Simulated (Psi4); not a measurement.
# C4H5N (SMILES C=CCC#N): HF/STO-3G

What is the vertical ionisation energy of C4H5N at HF/STO-3G? 

The results are computed with Psi4 1.11.

2 further runs of the same task are left out: 2 set aside as unsound or not needed.

## (1) The system as given

C4H5N has 10 atoms, charge 0, and is taken as a singlet. As SMILES, `C=CCC#N`. The coordinates come from a PBE0-D4/def2-TZVP relaxation. This is one conformer, not always the lowest.

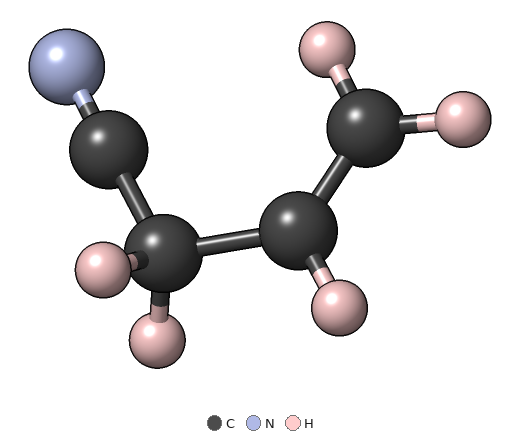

The structure, seen from a chosen angle (carbon dark grey, nitrogen light blue, hydrogen pink).

## (2) A single-point energy at HF/STO-3G

File job.in:

```
memory 1600 MB

molecule {
  0 1
  C     -1.129800    -0.688300    -0.726400
  C     -0.331500    -0.736700     0.326700
  C      0.719500     0.278700     0.674500
  C      0.811600     1.377200    -0.272100
  N      0.873900     2.238900    -1.029700
  H     -1.078900     0.123300    -1.444900
  H     -1.863000    -1.465500    -0.902800
  H     -0.403000    -1.561200     1.030500
  H      0.524400     0.697000     1.668600
  H      1.702000    -0.202800     0.738800
  units angstrom
  symmetry c1
  no_reorient
  no_com
}

set basis STO-3G
set puream true
set e_convergence 1e-09
set d_convergence 1e-08
set scf_type pk

result, w = energy("scf", return_wfn=True)
oeprop(w, "LOWDIN_CHARGES", "DIPOLE", "MULLIKEN_CHARGES")
```

The run is started by

```
$ psi4 job.in job.out -n 1
```

job.out:

```text
[...]
  Running in c1 symmetry.
[...]
  Nuclear repulsion =  143.411191678267613
[...]
  Multiplicity = 1
[...]
  Nalpha       = 18
  Nbeta        = 18
[...]
    Number of basis functions: 30
[...]
   @RHF iter   1:  -206.07836420432923   -3.40146e+00   1.50844e-02 DIIS/ADIIS
[...]
   @RHF iter  13:  -206.20198986971812   -2.27374e-13   2.56263e-09 DIIS
[...]
    Orbital Energies [Eh]
    ---------------------
    Doubly Occupied:
       1A    -15.350362     2A    -11.115836     3A    -11.063839
       4A    -11.053005     5A    -11.033885     6A     -1.172456
       7A     -1.054952     8A     -0.940410     9A     -0.754350
      10A     -0.650707    11A     -0.609795    12A     -0.601319
      13A     -0.535881    14A     -0.487615    15A     -0.461145
      16A     -0.410254    17A     -0.406847    18A     -0.334100
[...]
  @RHF Final Energy:  -206.20198986971812
   => Energetics <=
    Nuclear Repulsion Energy =            143.4111916782676133
    One-Electron Energy =                -563.1528450700413941
    Two-Electron Energy =                 213.5396635220556334
    Total Energy =                       -206.2019898697181191
[...]
 Multipole Moments:
 ------------------------------------------------------------------------------------
     Multipole            Electronic (a.u.)      Nuclear  (a.u.)        Total (a.u.)
 ------------------------------------------------------------------------------------
 L = 1.  Multiply by 2.5417464519 to convert [e a0] to [Debye]
 Dipole X            :        -10.3304914           10.2377803           -0.0927112
 Dipole Y            :        -28.5948874           27.6816531           -0.9132343
 Dipole Z            :         12.2980297          -11.5301640            0.7678658
 Magnitude           :                                                    1.1967498
[...]
  Mulliken Charges: (a.u.)
   Center  Symbol    Alpha    Beta     Spin     Total
       1     C     3.06378  3.06378  0.00000 -0.12755
       2     C     3.02278  3.02278  0.00000 -0.04556
       3     C     3.05807  3.05807  0.00000 -0.11615
       4     C     2.96057  2.96057  0.00000  0.07886
       5     N     3.59993  3.59993  0.00000 -0.19987
       6     H     0.46231  0.46231  0.00000  0.07538
       7     H     0.46460  0.46460  0.00000  0.07081
       8     H     0.46629  0.46629  0.00000  0.06742
       9     H     0.45084  0.45084  0.00000  0.09832
      10     H     0.45083  0.45083  0.00000  0.09833
[...]
```

Wall time 1.8 s (1 thread of Intel Xeon Platinum 8488C (Sapphire Rapids), shared host); peak memory 0.18 GiB.

## (3) The doublet cation at the same level

File job.inp:

```
memory 1600 mb

molecule geom {
  1 2
  C     -1.129800    -0.688300    -0.726400
  C     -0.331500    -0.736700     0.326700
  C      0.719500     0.278700     0.674500
  C      0.811600     1.377200    -0.272100
  N      0.873900     2.238900    -1.029700
  H     -1.078900     0.123300    -1.444900
  H     -1.863000    -1.465500    -0.902800
  H     -0.403000    -1.561200     1.030500
  H      0.524400     0.697000     1.668600
  H      1.702000    -0.202800     0.738800
  symmetry c1
}

set globals {
  basis STO-3G
  reference uhf
  puream true
  e_convergence 1e-09
  d_convergence 1e-08
  scf_type pk
  maxiter 200
}

energy_value, wavefunction = energy("hf", return_wfn=True)
oeprop(wavefunction, "LOWDIN_CHARGES", "WIBERG_LOWDIN_INDICES", "DIPOLE", title="HF")
print_variables()
```

The run is started by

```
$ psi4 -i job.inp -o job.out -n 1
```

job.out:

```text
[...]
  Running in c1 symmetry.
[...]
  Nuclear repulsion =  143.411191678267613
[...]
  Multiplicity = 2
[...]
  Nalpha       = 18
  Nbeta        = 17
[...]
    Number of basis functions: 30
[...]
   @UHF iter   1:  -205.71103330257776   -3.03413e+00   1.85999e-02 DIIS/ADIIS
[...]
   @UHF iter  23:  -205.91224073957918   -2.21689e-12   4.20583e-09 DIIS
[...]
   @S^2 Observed:                7.615764131E-01
[...]
    Orbital Energies [Eh]
    ---------------------
    Alpha Occupied:
       1A    -15.562672     2A    -11.477982     3A    -11.453446
       4A    -11.364846     5A    -11.257238     6A     -1.422735
       7A     -1.355187     8A     -1.231876     9A     -1.070207
      10A     -0.958721    11A     -0.912938    12A     -0.855032
      13A     -0.827735    14A     -0.790685    15A     -0.726797
      16A     -0.646843    17A     -0.603363    18A     -0.594795
    Alpha Virtual:
      19A     -0.102863    20A      0.154139    21A      0.172210
      22A      0.269777    23A      0.352768    24A      0.358440
      25A      0.397554    26A      0.461105    27A      0.471036
[...]
  @UHF Final Energy:  -205.91224073957918
   => Energetics <=
    Nuclear Repulsion Energy =            143.4111916782676133
    One-Electron Energy =                -553.3524007901953610
    Two-Electron Energy =                 204.0289683723485439
    Total Energy =                       -205.9122407395791754
  UHF NO Occupations:
  HONO-2 :   16  A 1.9984564
  HONO-1 :   17  A 1.9980288
[...]
 Multipole Moments:
 ------------------------------------------------------------------------------------
     Multipole            Electronic (a.u.)      Nuclear  (a.u.)        Total (a.u.)
 ------------------------------------------------------------------------------------
 L = 1.  Multiply by 2.5417464519 to convert [e a0] to [Debye]
 Dipole X            :          0.5324724           -1.8859155           -1.3534431
 Dipole Y            :          1.7957378           -4.4796269           -2.6838891
 Dipole Z            :         -1.0653657            1.9534815            0.8881158
 Magnitude           :                                                    3.1342971
[...]
```

Wall time 1.8 s (1 thread of Intel Xeon Platinum 8488C (Sapphire Rapids), shared host); peak memory 0.18 GiB.

## (4) Summary of results

At HF/STO-3G:

```
                                          quantity          value
                       singlet C4H5N: total energy  -206.20199 Eh
                      singlet C4H5N: dipole moment         3.04 D
                        singlet C4H5N: HOMO energy       -9.09 eV
                        singlet C4H5N: LUMO energy        8.19 eV
                      singlet C4H5N: HOMO–LUMO gap       17.28 eV
                      doublet cation: total energy  -205.91224 Eh
doublet cation: HOMO energy (highest over α and β)      -16.19 eV
 doublet cation: LUMO energy (lowest over α and β)       -6.64 eV
                              doublet cation: ⟨S²⟩          0.762
vertical ionisation energy (to the doublet cation)       7.884 eV
```

In words: Removing an electron at fixed nuclei costs 7.88 eV (761 kJ/mol). −ε(HOMO) before ionisation, 9.09 eV, is 1.21 eV above this ionisation energy. In a minimal basis such a difference can be off by several eV, whatever the method. Mulliken charges (singlet C4H5N) run from -0.20 on N5 to +0.10 on H10.
